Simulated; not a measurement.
# A two-dimensional sheet of Te₂W of the 1H type: a line through a two-coordinate scan, part 3 of 3

How does the energy of a two-dimensional sheet of Te₂W of the 1H type (3 atoms in the cell) vary with thickness: height of Te2 above Te3, all heights scaled alike, at lattice constant a of the sheet (both vectors scaled alike) = 3.451 Å?

DFT PBE+D3(BJ), scalar-relativistic, plane waves, PAW.

## (8) The run at (3.451 Å, 3.806 Å)

Input file input.yaml:

```yaml
crystal:
  lattice:
    - [3.451, 0.0, 0.0]
    - [-1.7255, 2.9886536685, 0.0]
    - [0.0, 0.0, 32.0]
  atoms:
    - { symbol: W, position: [0.0, 0.0, 0.5] }
    - { symbol: Te, position: [0.3333333333, 0.6666666667, 0.55946875] }
    - { symbol: Te, position: [0.3333333333, 0.6666666667, 0.44053125] }
  periodic: [true, true, false]
basis:
  ecutwfc: 420
kpoints:
  mp_grid: { grid: [9, 9, 1] }
hamiltonian:
  xc: pbe
  pseudopotentials: { kind: paw, paw: { folder: soft_1 } }
  dispersion: d3bj
scf:
  occupations: { method: gaussian, width: 0.02 }
output:
  forces: true
  stress: true
  eigenvalues: true
```

On the command line:

```
dft run input.yaml --threads 1 --pin off --max-ram 3072MiB --backend cpu --events-out ev --progress --plain --runs-dir out
```

What it wrote:

```text
Warning: RAYON_NUM_THREADS=1 ignored (pool sized by the plan → 1); use --threads N
Engine: dft, x86_64-unknown-linux-gnu
Pseudopotentials: kind: paw
Pseudopotential: W, paw, valence charge 14, recommended cutoff 420 eV (normal), <dir>
Pseudopotential: Te, paw, valence charge 16, recommended cutoff 420 eV (normal), <dir>
Functional definition: PBE
  parameter kappa = 0.804
  parameter beta = 0.06672455060314922
  exchange = pbe_x(kappa = kappa, mu = beta*pi^2/3)
  correlation = pbe_c(beta = beta)
Crystal: 3 atoms, lattice volume = 330.043 Å³
Basis set: ecut = 420 eV, 6407 PW (Γ), exchange–correlation on 48×48×432 points (8 copies of the dense FFT grid, shifted against one another)
Bands: 28, of which v1, the nominal top of the filled ones, is band 23 counted from 1 (22 counted from 0)
Symmetry: 12 space group operations
Space group: P-6m2 (ITA 187), of the structure as read, at distance tolerance 6.9e-5 Å
k-points: 12 of 81 (time reversal used)
Non-local potential: W, projectors of the file, l = 0: 3, l = 1: 2, l = 2: 2, l = 3: 1
Non-local potential: Te, projectors of the file, l = 0: 2, l = 1: 2, l = 2: 2, l = 3: 1
PAW form: soft (Blöchl's): semilocal exchange-correlation on the pseudo side does not see the compensation charge
PAW one-centre angular grid: W, 590 points (default); XC on 64 Gauss nodes
PAW one-centre angular grid: Te, 590 points (default); XC on 64 Gauss nodes
Initial density: superposition of atomic densities (neutral atoms: chi_scale 0, normalization atom)
Initial wavefunctions: pseudopotential atomic-orbital guess
Functional: x = pbe(κ = 0.804, μ = 0.2195149727645171), c = pbe(β = 0.06672455060314922)
SCF iter   1: F=—  HF=-24347.779493 eV  |F-HF|=—  |Δ(HF+E_count)|=         —  Δρ=1.40e-2  dr2=2.99e0  ethr=3.10e-3  ⟨swp⟩=19.5  Hψ=2891  notcnv=0
preconditioner: auto → Resta (q_TF=auto, 1.965 Å⁻¹)  ε∞=2.3  [insulator: Δε(μ)=1.243 eV  Ē_g=7.621 eV  σ=0.020 eV  W_gap=1.00  n_scr=20 (ndim 8)  ℏωp=8.7 eV  f_vac=0.745  D(μ)=0.00/eV (n_scr^D=0)  ε∞_Penn≈2.3  vacuum switching on, ρ_ref=4.2e-3 e/Å³]
SCF iter   2: F=—  HF=-24347.680945 eV  |F-HF|=—  |Δ(HF+E_count)|=   9.85e-2  Δρ=1.62e-2  dr2=2.95e0  ethr=3.10e-3  ⟨swp⟩=4.7  Hψ=815  notcnv=0  defer=11
SCF iter   3: F=—  HF=-24347.335973 eV  |F-HF|=—  |Δ(HF+E_count)|=   3.45e-1  Δρ=5.58e-3  dr2=1.92e-1  ethr=3.10e-3  ⟨swp⟩=3.8  Hψ=570  notcnv=0  defer=12
SCF iter   4: F=—  HF=-24347.308727 eV  |F-HF|=—  |Δ(HF+E_count)|=   2.72e-2  Δρ=1.64e-3  dr2=7.33e-3  ethr=4.17e-4  ⟨swp⟩=3.4  Hψ=748  notcnv=0  defer=12
SCF iter   5: F=—  HF=-24347.309118 eV  |F-HF|=—  |Δ(HF+E_count)|=   3.91e-4  Δρ=6.26e-4  dr2=8.90e-4  ethr=1.59e-5  ⟨swp⟩=3.2  Hψ=635  notcnv=0  defer=12
SCF iter   6: F=—  HF=-24347.309229 eV  |F-HF|=—  |Δ(HF+E_count)|=   1.11e-4  Δρ=1.65e-4  dr2=1.50e-4  ethr=1.93e-6  ⟨swp⟩=3.8  Hψ=602  notcnv=0  defer=12
SCF iter   7: F=—  HF=-24347.309215 eV  |F-HF|=—  |Δ(HF+E_count)|=   1.40e-5  Δρ=2.39e-5  dr2=2.74e-6  ethr=3.25e-7  ⟨swp⟩=3.8  Hψ=707  notcnv=0  defer=12
SCF iter   8: F=—  HF=-24347.309201 eV  |F-HF|=—  |Δ(HF+E_count)|=   1.38e-5  Δρ=6.33e-6  dr2=1.93e-7  ethr=5.95e-9  ⟨swp⟩=3.4  Hψ=686  notcnv=0  defer=12
SCF iter   9: F=-24347.309201 eV  HF=-24347.309201 eV  |F-HF|=3.46e-9  |Δ(HF+E_count)|=   5.90e-8  Δρ=1.16e-6  dr2=7.01e-9  ethr=2.17e-10  ⟨swp⟩=20.2  Hψ=2041  notcnv=0
SCF 1 converged in 9 iterations: F = -24347.309201 eV  dr2 = 7.01e-9
SCF converged after 9 iterations
Free energy (F): -24347.309201 eV
Harris-Foulkes:  -24347.309201 eV  (|F-HF|=3.46e-9)
Internal energy: -24347.309201 eV  (E = F + TS)
E sigma→0 (E₀):  -24347.309201 eV
Fermi energy:    -3.924736 eV
--- Per-component energies (eV) ---
  E_band       = -1399.434896
  E_kinetic    = 766.760981
  E_local      = -116498.529090  (includes V_loc(G=0)·N_el)
  E_nonlocal   = 107.924771
  E_hartree    = 57807.762703
  E_xc         = -511.938691
  E_vxc        = -434.474204  (∫ρ·V_xc dr)
  E_paw        = -17921.777269  (= ΣΔE_a)
  E_vpaw       = -956.633507  (= ΣTr[D̂ρ^β])
  E_aug_tail   = 0.000326  (compensation charges beyond the density's cutoff)
  E_ewald      = 51903.671556
  E_disp       = -1.184489  (pairwise vdW)
  E_smearing   = -0.000000  (= −TS)
  E_closure    = -0.000000  (closes the sum)
  Σ components = -24347.309201   (vs F -24347.309201, Δ=0.00e0)
--- Forces (eV/Å), atoms counted from 1 ---
  atom   1  W      0.00000000     0.00000000     0.00000000
  atom   2  Te    -0.00000000    -0.00000000    -0.74756704
  atom   3  Te    -0.00000000    -0.00000000     0.74756704
  max |Σ_I F_I| component: 6.25e-17 eV/Å
--- 2D stress c σ (N/m, compression-positive) ---
        0.312339       0.000000       0.000000
        0.000000       0.312339       0.000000
        0.000000       0.000000       0.000000
  P = ½ c Tr σ = 0.3123 N/m
--- Band table (eV; the first three rows and the last of 12) ---
  k-point 0: bands = ["-78.3969", "-42.6641", "-42.5451", "-42.5451", "-41.1872", "-41.1872", "-41.1787", "-41.1787", "-41.1247", "-41.1247", "-41.1186", "-41.1136", "-41.1136", "-41.1135", "-17.7080", "-16.7373", "-10.3445", "-7.0085", "-5.9515", "-5.9515", "-5.4425", "-5.0699", "-5.0699", "-1.1825 (-1.1825°)", "-1.1825 (-1.1825°)", "-1.0050", "-1.0050", "-0.7921"]
  k-point 1: bands = ["-78.3964", "-42.6654", "-42.5593", "-42.5492", "-41.1855", "-41.1841", "-41.1797", "-41.1763", "-41.1250", "-41.1230", "-41.1187", "-41.1133", "-41.1128", "-41.1118", "-17.5139", "-16.5991", "-10.1161", "-7.1249", "-6.4377", "-5.7895", "-5.4035", "-5.3331", "-5.2575", "-2.0407", "-1.8212", "-1.3687 (-1.3687°)", "-1.0315", "-0.4662"]
  k-point 2: bands = ["-78.3950", "-42.6687", "-42.5954", "-42.5595", "-41.1825", "-41.1820", "-41.1763", "-41.1702", "-41.1258", "-41.1226", "-41.1180", "-41.1108", "-41.1082", "-41.1072", "-16.9596", "-16.2064", "-9.5009", "-7.6351", "-7.5547", "-5.9874", "-5.8864", "-5.4951", "-5.3708", "-3.0556", "-2.1820", "-2.0294", "-0.7992", "0.0018"]
  k-point 11: bands = ["-78.3916", "-42.6766", "-42.6369", "-42.6291", "-41.1731", "-41.1718", "-41.1705", "-41.1618", "-41.1322", "-41.1319", "-41.1066", "-41.0979", "-41.0977", "-41.0961", "-14.8911", "-14.8098", "-9.6106", "-9.3467", "-8.6844", "-7.9754", "-7.6431", "-6.6570", "-4.5098", "-3.0048", "-2.8244", "-1.6086", "-0.6596", "0.0621"]
  ° read free of the cell's end (the report's vacuum.weakly_bound_levels)
```

Wall time 12 s (1 thread of Intel Xeon Platinum 8259CL at 2.50GHz (Skylake/Cascade Lake), shared host); peak memory 0.51 GiB.

From the log: gap on the mesh 1.17 eV; ionisation potential 4.51 eV; electron affinity 3.34 eV.

## (9) Results

What follows sums up all 3 parts.

```
thickness: height of Te2 above Te3, all heights scaled alike (Å)  step  energy (meV/atom)  slope (meV/atom per Å)  band gap on the k-mesh (eV)
                                                           3.411     3                112                    −844                         1.10
                                                           3.490     5                 56                    −579                         1.19
                                                           3.569     6                 20                    −339                         1.28
                                                           3.648     –                1.8                    −122                         1.36
                                                           3.727     7                  0                      74                         1.27
                                                           3.806     8                 13                     249                         1.17
                                                           3.885     –                 39                     406                         1.08
```

Energies count from the lowest point of the line. Rows without a step come from runs not printed here or follow by symmetry. Slopes come from the forces (and the stress, where the cell changes), not from differences of energies.

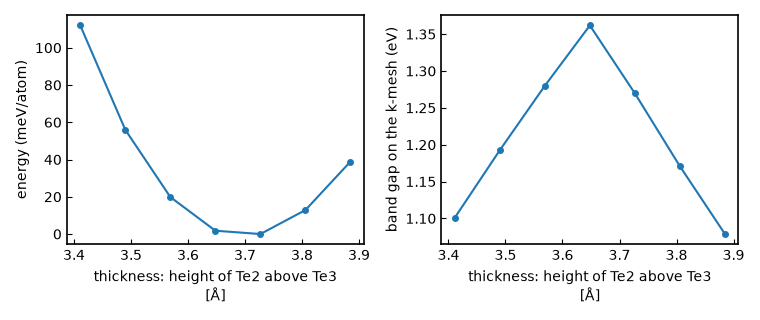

Energy and band gap on the k-mesh along the line.

| run | outcome |
| --- | --- |
| step 4, run with mp_grid.shift [0.5, 0.5, 0.0], ecutwfc left out (against step 3) | -0.1 meV/atom; the gap on the mesh goes from 1.10 to 1.41 eV |

In words: The lowest point computed on the line is at 3.727 Å. A fit to energies and slopes at the lowest point and its two neighbours puts the minimum at 3.6962 Å, with a curvature of about 2400 meV/atom per Å². The highest point computed, at 3.411 Å, lies 112 meV/atom above the lowest. This is one cut through a surface in two coordinates; the map's lowest point lies off it. Spin-orbit coupling is left out, which matters for the bands of Te, W.

These are semilocal Kohn-Sham gaps, which aren't the measured quantity. Such gaps usually fall short of the measured ones; spin-orbit coupling, left out here, narrows gaps with Te, so the two errors partly cancel.
